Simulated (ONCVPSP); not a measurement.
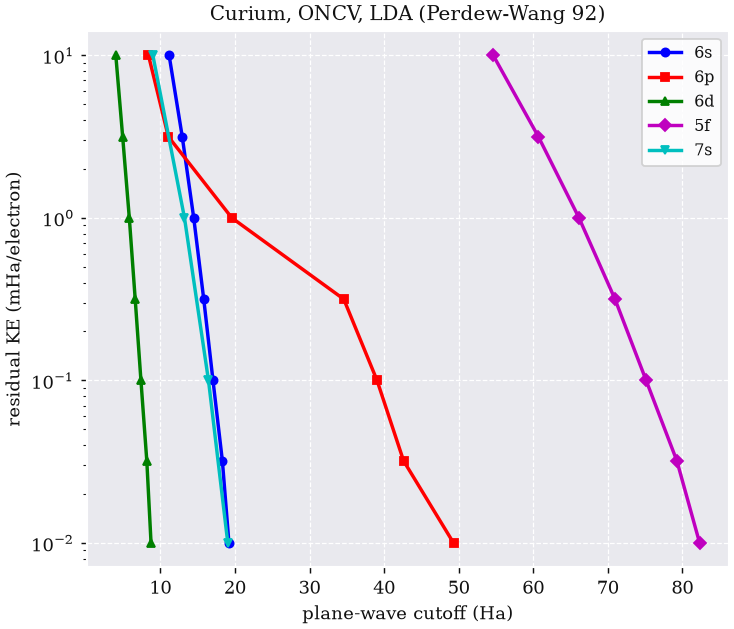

Residual kinetic energy of the pseudo-waves (the first of each channel, and further valence shells) beyond the plane-wave cutoff, as the generator prints it.

```
Element                 : Cm (Z = 96)
Generator               : ONCVPSP 4.0.1
Type                    : optimised norm-conserving Vanderbilt (ONCV)
Functional              : LDA (Perdew-Wang 92)
Relativity              : scalar-relativistic
Frozen core             : [Xe] 4f14 5d10
Valence charge          : 18
Reference configuration : 5f7 6s2 6p6 6d2 7s1
Partial waves           : 6s+7s: rc 2.10 bohr, ncon 4, nbas 7, qcut 6.7 1/bohr, 2 projectors; 6p: rc 1.90 bohr, ncon 4, nbas 7, qcut 4.8 1/bohr, 2 projectors, debl 4 Ha; 6d: rc 3.10 bohr, ncon 4, nbas 9, qcut 4.9 1/bohr, 2 projectors, debl 2.7 Ha; 5f: rc 1.35 bohr, ncon 5, nbas 9, qcut 13.4 1/bohr, 1 projector
Local potential         : polynomial inside 1.15 bohr (lpopt 5, dvloc0 0 Ha)
Core correction         : Teter function, fcfact 3.75, rcfact 1.75
```

Question: At which cutoff does each wave reach 1 mHa per electron?

Answer: 5f: 66 Ha; 6p: 20 Ha; 6s: 14 Ha; 7s: 13 Ha; 6d: 5.8 Ha.

Question: Which cutoffs does the potential need for its occupied states?

Answer: 66 Ha for 1 mHa and 75 Ha for 0.1 mHa per electron. The first is set by 5f.

Question: Which wave is the hardest at 1 mHa per electron, and which settings govern it?

Answer: 5f, with rc = 1.35 bohr and qcut = 13.4 1/bohr. The optimisation minimises, but can't always remove, the kinetic energy above qcut²/2 = 89.8 Ha, and a larger rc would as a rule soften the wave at some cost in transferability.

The potential isn't sound: its ghost test gives GHOST(-) flagged for s at -249.1 eV; GHOST(+) flagged for p at 36.6 eV, d at 94.6 eV.

The ONCVPSP run behind this needed 5.3 s of wall time on one thread (processor not recorded).
